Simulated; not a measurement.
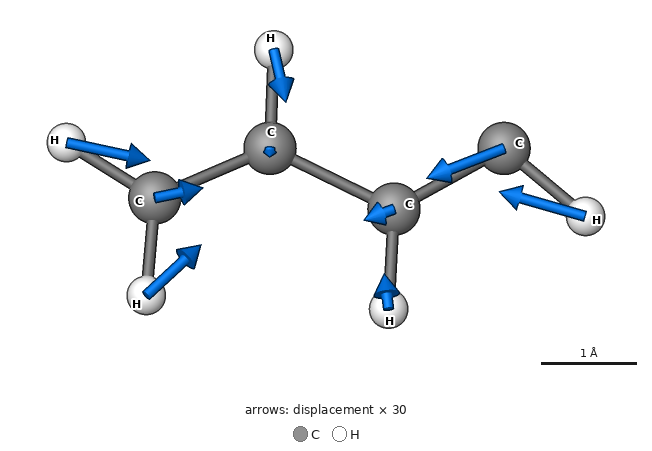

This is a relaxation of C₄H₅ (charge −1). The starting structure is drawn; blue arrows show the displacements, 30 times their true length. The two geometries are superimposed by the best rigid fit.

Style: ball-and-stick. Shown from a free direction.



Level of theory: RKS PBE0-D4/def2-TZVPD. Settings: force threshold 0.005 eV/Å; at most 200 steps.

What happened in the run?

Answer. After 5 geometry steps the energy has fallen by 0.043 eV. The largest force component goes from 0.77 to 0.0018 eV/Å. An H atom moves most after the best rigid fit: 0.032 Å. Largest moves by element: H 0.032 Å, C 0.030 Å. Some distances before and after: C–C 1.365 → 1.346 Å, C–C 1.378 → 1.360 Å, C–H 1.108 → 1.091 Å, C–H 1.128 → 1.113 Å.

Time and hardware: the PBE0-D4/def2-TZVPD run behind this (9 atoms in its input) took 13 s (wall time) on 2 threads of Intel Xeon 6975P-C. The host was shared, and the program was a development build.
